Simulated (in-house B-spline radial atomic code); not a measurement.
System: U⁵⁸⁺ (Z = 92, 34 electrons), configuration [Ar] 3d10 4s2 4p3 8d1 (open shells shared over both j by 2j + 1). Computed with an in-house B-spline radial code: Dirac-Hartree-Fock, average of configuration, Fermi nucleus, basis-set limit.

```
Z = 92
electrons = 34.0
configuration = [Ar] 3d10 4s2 4p3 8d1
hamiltonian = dirac
method = hf
spin_polarised = False
nucleus = fermi
rms_radius = 5.8571
mass_number = 238
atomic_mass = 238.050786936
speed_of_light = 137.035999084
```

Wanted: the large and small radial components of the 8d3/2 spinor.

The spinor has κ = 2: the large component has l = 2 and 5 radial nodes (r = 0.132, 0.289, 0.510, 0.813 and 1.25 bohr), the small one has l = 1. The small component carries 0.084 % of the norm; ⟨r⟩ = 1.45 bohr and the eigenvalue is −800.4 eV.

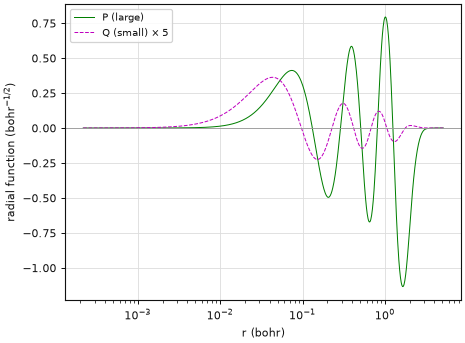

The calculation behind this took 0.42 s (wall time) on one thread (processor not recorded).
